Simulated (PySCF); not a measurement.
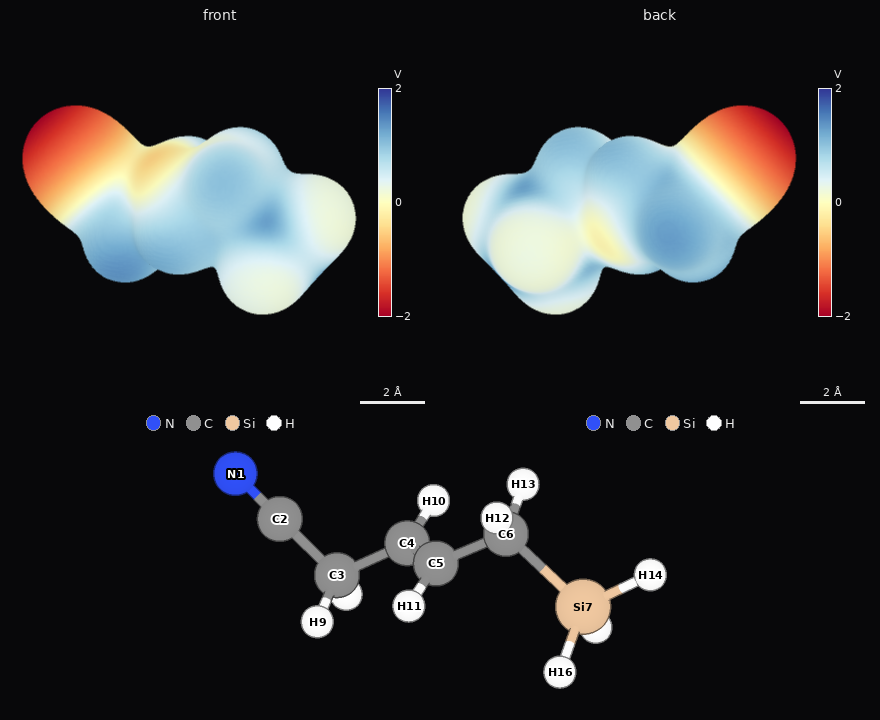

Figure 1: C$_{5}$H$_{9}$NSi. The electrostatic potential painted on the density surface at 0.002 e/bohr³, seen from the front and from behind; red is negative and blue positive. The bare structure is drawn below in the same view.

Geometry: GFN2-xTB.

Computed with PBE0/pcSseg-1, SCF density, gas phase, non-relativistic in PySCF.

```xyz
16

N     4.2078   -0.9277   -0.0390
C     3.3122   -0.2859   -0.3435
C     2.1636    0.5035   -0.7176
C     0.9015   -0.2688   -0.4442
C     0.0167    0.0648    0.4820
C    -1.2475   -0.6670    0.7452
Si   -2.7591    0.3380    0.1431
H     2.2457    0.7390   -1.7840
H     2.1798    1.4353   -0.1455
H     0.7584   -1.1549   -1.0484
H     0.1757    0.9511    1.0848
H    -1.3469   -0.8443    1.8173
H    -1.2280   -1.6387    0.2507
H    -3.9717   -0.4218    0.4437
H    -2.6328    0.5616   -1.2971
H    -2.7830    1.6247    0.8409
```

Where is the surface potential most negative and most positive?

Answer. The most negative region (about −2.0 V) lies over N1, the most positive (about +1.4 V) over Si7, H8 and H9. N1 is a likely acceptor of a hydrogen bond.

Cost: the PBE0/pcSseg-1 NMR shielding run behind this (16 atoms in its input) took 17 s on one thread of AMD EPYC 9B45, with a peak memory of 0.76 GiB. The host was shared, so the time is rough.
